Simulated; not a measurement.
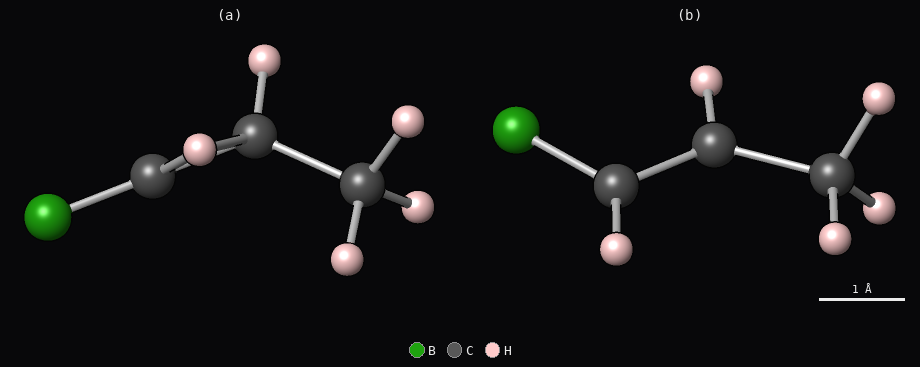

The structure of C₃H₅B before (left) and after (right) a relaxation, at one scale.

A ball-and-stick model, seen from a free direction.



These are results of RKS PBE-D4/def2-SVP, not measurements. (force threshold 0.03 eV/Å; at most 250 steps)

**Summarise the run.**

Over 13 geometry steps the energy falls by 82.4 kcal/mol. The largest force component goes from 3.8 to 0.012 eV/Å. An H atom moves most after the best rigid fit: 1.33 Å. Largest moves by element: H 1.33 Å, B 1.18 Å, C 0.41 Å. Some distances before and after: C–H 1.274 → 2.156 Å, B–C 1.352 → 1.535 Å, C–H 1.060 → 1.104 Å, C–C 1.321 → 1.363 Å. Among the angles between lasting bonds that change: B–C–C 179.9° → 108.8°, C–C–H 63.6° → 121.4°, B–C–H 116.4° → 129.8°. The run took 6.5 s on 2 threads of AMD EPYC 9B45, on a shared host.
